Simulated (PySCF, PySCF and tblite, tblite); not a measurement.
# C5H9NS: a path driven as rotation about a bond, and NMR exchange, part 2 of 2

PySCF and tblite. Atoms count from 0. Earlier steps stand in the parts before.

### Step 8. Shieldings, saddle of leg 1: PBE0/pcSseg-1

Job settings and geometry (Å):

```
{"job": {"kind": "nmr", "xc": "PBE0", "basis": "pcSseg-1", "pop": false}, "charge": 0, "multiplicity": 1}
C     -2.206609     0.523360     1.414022
C     -1.077679    -0.303652     0.885056
S     -0.957831    -1.881811     1.346330
C     -0.172767     0.357190     0.001464
C      0.919732    -0.164476    -0.607713
C      1.773628     0.660503    -1.511966
N      1.380812    -1.492957    -0.480335
H     -2.837846    -0.065829     2.074093
H     -1.816746     1.380792     1.963574
H     -2.809478     0.904774     0.589243
H     -0.401675     1.397553    -0.193961
H      2.794656     0.662711    -1.133702
H      1.802655     0.195751    -2.496264
H      1.412887     1.680757    -1.599321
H      1.551375    -1.709858     0.501622
H      0.644886    -2.144807    -0.752143
```

Standard output:

```text
coarse grid: 13696 points
cycle   1  E = -648.2642393345  dE =  8.786e-01  |g| = 4.838e-01  |ddm| = 3.703e+00
cycle   2  E = -648.2232639643  dE =  4.098e-02  |g| = 6.413e-01  |ddm| = 1.240e+00
cycle   3  E = -648.3218934996  dE = -9.863e-02  |g| = 1.607e-01  |ddm| = 8.566e-01
cycle   4  E = -648.3287647799  dE = -6.871e-03  |g| = 4.397e-02  |ddm| = 2.594e-01
cycle   5  E = -648.3292775501  dE = -5.128e-04  |g| = 1.608e-02  |ddm| = 7.944e-02
cycle   6  E = -648.3293363115  dE = -5.876e-05  |g| = 4.432e-03  |ddm| = 1.815e-02
cycle   7  E = -648.3293409563  dE = -4.645e-06  |g| = 1.904e-03  |ddm| = 6.140e-03
final grid: 127128 points
cycle   8  E = -648.3702926394  dE = -2.395e-05  |g| = 1.125e-02  |ddm| = 4.048e-02
cycle   9  E = -648.3702244592  dE =  6.818e-05  |g| = 1.881e-02  |ddm| = 3.364e-02
cycle  10  E = -648.3703247698  dE = -1.003e-04  |g| = 2.452e-03  |ddm| = 2.521e-02
cycle  11  E = -648.3703263595  dE = -1.590e-06  |g| = 4.021e-04  |ddm| = 3.267e-03
cycle  12  E = -648.3703263883  dE = -2.878e-08  |g| = 2.089e-04  |ddm| = 5.526e-04
cycle  13  E = -648.3703263991  dE = -1.082e-08  |g| = 5.298e-05  |ddm| = 2.827e-04
cycle  14  E = -648.3703263998  dE = -7.212e-10  |g| = 1.425e-05  |ddm| = 7.684e-05
converged SCF energy = -648.3703263998

GIAO shielding tensors (ppm)
atom      isotropic    diamagn.    paramagn.     s11        s22        s33       span
  0 C      140.506     247.446    -106.941    112.607    124.532    184.377     71.770
  1 C      -65.185     258.577    -323.762   -223.132   -120.667    148.243    371.375
  2 S     -425.214    1058.766   -1483.980  -1665.362   -256.778    646.499   2311.860
  3 C       54.727     258.186    -203.459    -52.931     78.263    138.850    191.781
  4 C        4.451     252.528    -248.078    -94.044    -16.413    123.809    217.853
  5 C      151.550     247.449     -95.899    131.173    138.338    185.139     53.967
  6 N      191.999     319.985    -127.987    141.193    174.193    260.611    119.418
  7 H       28.660      29.289      -0.629     24.951     29.145     31.882      6.931
  8 H       28.659      28.981      -0.322     25.268     28.277     32.433      7.166
  9 H       28.660      28.985      -0.325     25.267     28.280     32.434      7.168
 10 H       24.282      35.547     -11.265     20.589     21.976     30.283      9.694
 11 H       29.147      28.239       0.908     26.021     27.585     33.835      7.814
 12 H       29.144      28.237       0.907     26.038     27.558     33.836      7.798
 13 H       29.851      30.278      -0.427     25.544     29.149     34.861      9.318
 14 H       29.439      32.705      -3.267     24.920     26.342     37.054     12.133
 15 H       29.443      32.706      -3.262     24.928     26.344     37.058     12.129
```

Run time: 25 s. Hardware: 1 thread of Intel Xeon Platinum 8488C, shared host; peak memory 0.8 GiB.

This run: HOMO -5.93 eV, LUMO -2.35 eV; dipole 2.85 D.

The fields below are evaluated on a grid from the run's orbitals.

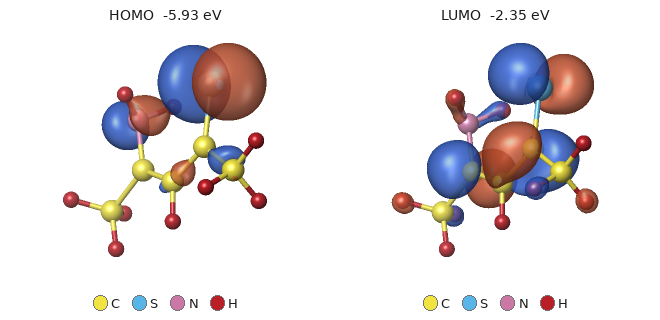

PBE0/pcSseg-1 orbitals near the gap, drawn at the value that encloses 70 % of each; the two colours are the two signs.

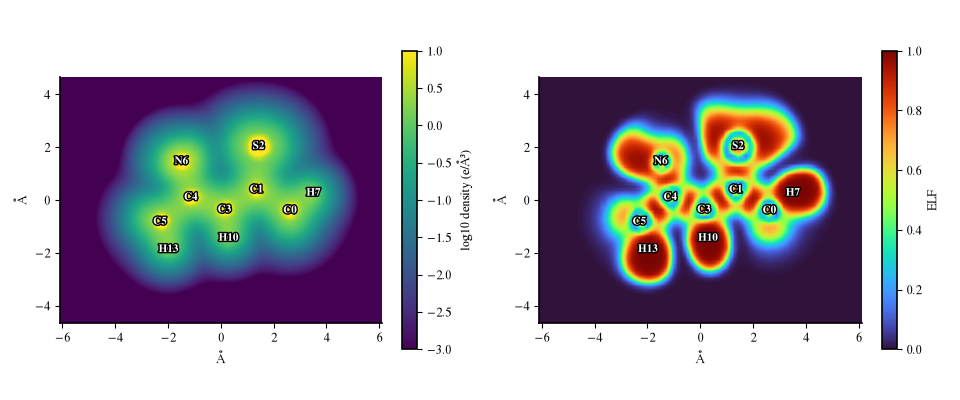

Density (left) and ELF (right) in a plane through or near 10 of the atoms.

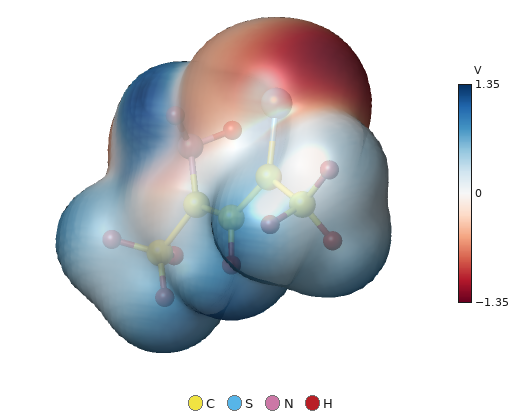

Electrostatic potential on the surface of density 0.002 e/bohr³; red is low, blue high. It runs from -1.35 V near N6 to 1.11 V near H15.

### Step 9. Single-point energy: PBE0/pcSseg-1

Job settings and geometry (Å):

```
{"job": {"kind": "sp", "xc": "PBE0", "basis": "pcSseg-1", "pop": false}, "charge": 0, "multiplicity": 1}
C     -2.180091     0.509463     1.400541
C     -1.054377    -0.327592     0.876144
S     -0.935472    -1.894962     1.333188
C     -0.149782     0.346823    -0.011922
C      0.939189    -0.153474    -0.626322
C      1.782005     0.702115    -1.532199
N      1.332987    -1.496475    -0.445955
H     -2.813229    -0.075686     2.061528
H     -1.787339     1.367035     1.947817
H     -2.781122     0.890926     0.574440
H     -0.388806     1.386980    -0.199369
H      2.806389     0.743399    -1.159104
H      1.814624     0.266853    -2.532046
H      1.395159     1.714153    -1.603989
H      1.340293    -1.998160    -1.328345
H      2.265397    -1.555127    -0.048980
```

Standard output:

```text
coarse grid: 13696 points
cycle   1  E = -648.2354297170  dE =  8.965e-01  |g| = 5.200e-01  |ddm| = 3.716e+00
cycle   2  E = -648.1695754031  dE =  6.585e-02  |g| = 7.321e-01  |ddm| = 1.757e+00
cycle   3  E = -648.3060781671  dE = -1.365e-01  |g| = 1.790e-01  |ddm| = 1.173e+00
cycle   4  E = -648.3144164962  dE = -8.338e-03  |g| = 5.111e-02  |ddm| = 2.847e-01
cycle   5  E = -648.3150501306  dE = -6.336e-04  |g| = 2.326e-02  |ddm| = 9.628e-02
cycle   6  E = -648.3151791939  dE = -1.291e-04  |g| = 4.640e-03  |ddm| = 2.495e-02
cycle   7  E = -648.3151841588  dE = -4.965e-06  |g| = 2.086e-03  |ddm| = 6.305e-03
final grid: 127128 points
cycle   8  E = -648.3565405677  dE = -2.085e-05  |g| = 1.189e-02  |ddm| = 3.940e-02
cycle   9  E = -648.3564639651  dE =  7.660e-05  |g| = 2.008e-02  |ddm| = 3.605e-02
cycle  10  E = -648.3565753794  dE = -1.114e-04  |g| = 2.928e-03  |ddm| = 2.754e-02
cycle  11  E = -648.3565776181  dE = -2.239e-06  |g| = 4.687e-04  |ddm| = 3.969e-03
cycle  12  E = -648.3565776614  dE = -4.328e-08  |g| = 2.135e-04  |ddm| = 5.845e-04
cycle  13  E = -648.3565776725  dE = -1.110e-08  |g| = 5.164e-05  |ddm| = 2.650e-04
cycle  14  E = -648.3565776731  dE = -6.369e-10  |g| = 1.624e-05  |ddm| = 7.212e-05
converged SCF energy = -648.3565776731
```

Run time: 11 s. Hardware: 1 thread of Intel Xeon Platinum 8488C, shared host; peak memory 0.62 GiB.

In short: HOMO -5.18 eV, LUMO -2.08 eV; dipole 4.21 D.

### Step 10. The path in numbers

Job settings and geometry (Å):

```
{"job": {"smiles": "CC(=S)C=C(C)N", "charge": 0, "mult": 1, "motion": "rotation", "what": "enamine", "atoms": [4, 6], "drives": [{"terms": [["t", [3, 4, 6, 14], 0.25], ["t", [3, 4, 6, 15], 0.25], ["t", [5, 4, 6, 14], 0.25], ["t", [5, 4, 6, 15], 0.25]], "by": 180, "n": 12}], "flip": [4, 6], "study": "path", "level": {"kind": "nmr", "xc": "PBE0", "basis": "pcSseg-1"}, "fields": [60, 250, 400], "first": 4, "seed": 451, "kind": "path"}, "charge": 0, "multiplicity": 1}
C     -2.282684     0.547908     1.368162
C     -1.142851    -0.284742     0.863909
S     -1.081244    -1.881038     1.334394
C     -0.212235     0.355567     0.027590
C      0.907902    -0.194438    -0.554780
C      1.804532     0.631834    -1.424511
N      1.257220    -1.469894    -0.381689
H     -2.935575    -0.044118     2.004292
H     -1.904978     1.396843     1.938612
H     -2.861514     0.939188     0.531064
H     -0.404408     1.399567    -0.177638
H      2.803134     0.678187    -0.990598
H      1.888296     0.178512    -2.411746
H      1.425519     1.642778    -1.534873
H      2.080468    -1.845132    -0.817792
H      0.650820    -2.042077     0.214194
```

Standard output:

```text
stationary points (kcal/mol above the start)
  n  kind          group   xTB      DFT    lowest mode
  0  minimum      Cs       0.00     0.00      47.9
  1  saddle       Cs      15.73    20.39    -440.3
  2  saddle       Cs      20.67    29.17    -499.6
  3  minimum      Cs       0.00     0.00      45.0

GFN2-xTB energies: T/K, barrier G, reaction G (kcal/mol), k forward, k back (1/s)
 150.00    15.67    -0.01   9.33e-11   9.12e-11
 200.00    15.69    -0.01   6.01e-05   5.88e-05
 250.00    15.72    -0.01       0.19      0.185
 298.15    15.76    -0.01       34.9       34.2
 350.00    15.82    -0.02   1.94e+03    1.9e+03
 400.00    15.88    -0.02   3.51e+04   3.44e+04
 500.00    16.04    -0.02   2.04e+06      2e+06

PBE0/pcSseg-1 + D3(BJ) energies: T/K, barrier G, reaction G (kcal/mol), k forward, k back (1/s)
 150.00    20.32    -0.01   1.53e-17    1.5e-17
 200.00    20.34    -0.01   4.91e-10   4.79e-10
 250.00    20.37    -0.01   1.61e-05   1.57e-05
 298.15    20.42    -0.01     0.0135     0.0132
 350.00    20.47    -0.02        2.4       2.35
 400.00    20.54    -0.02        100       97.8
 500.00    20.70    -0.02   1.87e+04   1.82e+04
```

Barriers by level (kcal/mol; entropies in cal/(mol K)). Zero-point and thermal terms come from xTB in every row. ΔG‡ leaves symmetry out; the rate counts equivalent paths (a factor of 2) and all 2 saddles; effective ΔG‡, where given, is the barrier that would give that rate by Eyring's equation alone:

| level | ΔE‡ | with zero-point | ΔH‡ | ΔS‡ | ΔG‡ (298 K) | ΔE of reaction | k at 298 K (1/s) | effective ΔG‡ |
| --- | --- | --- | --- | --- | --- | --- | --- | --- |
| GFN2-xTB | 15.73 | 15.61 | 15.31 | -1.5 | 15.76 | 0.00 | 35 | 15.35 |
| PBE0/pcSseg-1 + D3(BJ) | 20.38 | 20.26 | 19.97 | -1.5 | 20.42 | 0.00 | 0.013 | 20.00 |

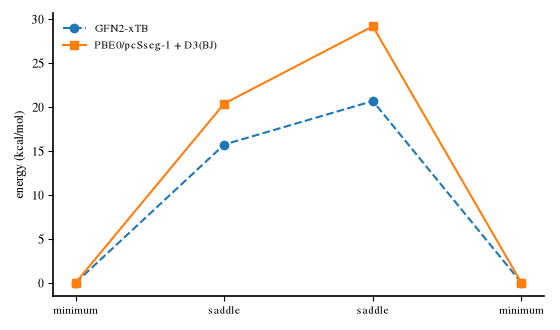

The xTB stationary points, at both levels.

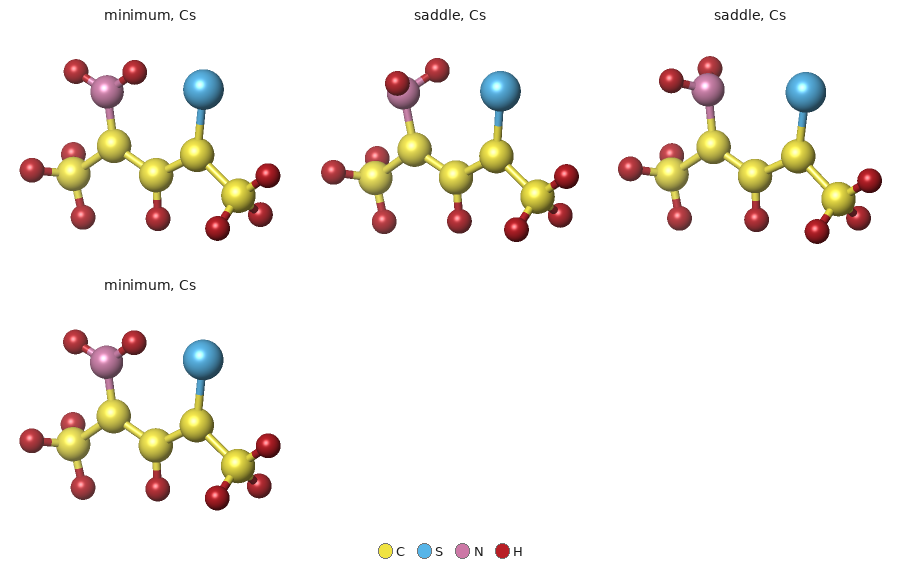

The stationary points in order.

Sites that the driver pairs across this motion, and where their lines would merge (no couplings; faster rotations or exchange between molecules can average them sooner):

| nucleus | sites: shielding (ppm) | proton frequency (MHz) | spread (Hz) | coalescence (K) | lines at 298 K |
| --- | --- | --- | --- | --- | --- |
| 1H | H14: 27.07; H15: 17.54 | 60 | 572 | 443 | 2 |
| 1H | H14: 27.07; H15: 17.54 | 250 | 2383 | 472 | 2 |
| 1H | H14: 27.07; H15: 17.54 | 400 | 3812 | 482 | 2 |

### Step 11. Summary of results

This closing draws on all 2 parts.

| quantity | value |
| --- | --- |
| barrier (PBE0/pcSseg-1 + D3(BJ)) | ΔE‡ 20.4, ΔG‡(298 K) 20.4 kcal/mol |
| barrier (GFN2-xTB) | ΔE‡ 15.7 kcal/mol |
| rate at 298 K | 0.013 s⁻¹ |
| end of the path | the start, renumbered or mirrored |
| coalescence of 1H H14 | 482 K at 400 MHz |

The barrier is 20.4 kcal/mol at the DFT level (xTB: 15.7); with thermal terms and the count of paths the DFT value gives a rate of 0.013 s⁻¹ at 298 K. An error of 1.4 kcal/mol changes that rate tenfold. The 1H lines of H14 and its partners, 3812 Hz apart at 400 MHz, merge at 482 K, so by this path alone the exchange at 298 K is slow for them; other paths were not followed.
